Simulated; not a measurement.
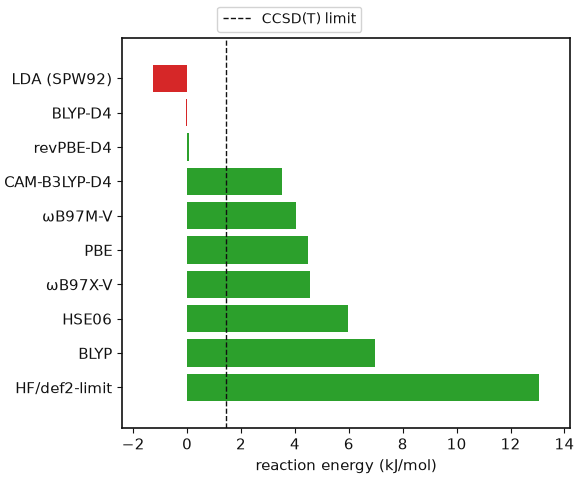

Electronic reaction energy of SnH₂SO ([OH][Sn][SH]) [singlet] + CH₄S (CS) → CH₄OSSn (C[S][Sn][OH]) [singlet] + H₂S (S) (SMILES in brackets) at several levels (functionals in def2-TZVPP unless a basis is named), isolated molecules at PBE0-D4 triple-zeta geometries, minima by their frequencies, no zero-point or thermal terms. The line is frozen-core CCSD(T) at the basis limit (MP2 extrapolated from triple and quadruple zeta, plus CCSD(T) less MP2 in a smaller set). No dispersion term is added to PBE, HSE06 and BLYP. Core potentials past Kr.

What do zero-point energy and temperature add?

Answer. Zero-point change −2.1 kJ/mol; at 298.15 K and 1 bar the CCSD(T) limit plus thermal terms gives an enthalpy of reaction of 1.3 and a free energy of 5.1 kJ/mol (harmonic PBE0-D4 modes, ideal gas).

What range do the values span, the line included?

Answer. From −1.3 kJ/mol (LDA (SPW92)) to 13.1 kJ/mol (HF/def2-limit).

Caveats: outer-core shells are correlated without core-valence functions, which makes the correlated values less sure; spin-orbit coupling is left out, and with Sn it can shift these values; one conformer of each flexible molecule.
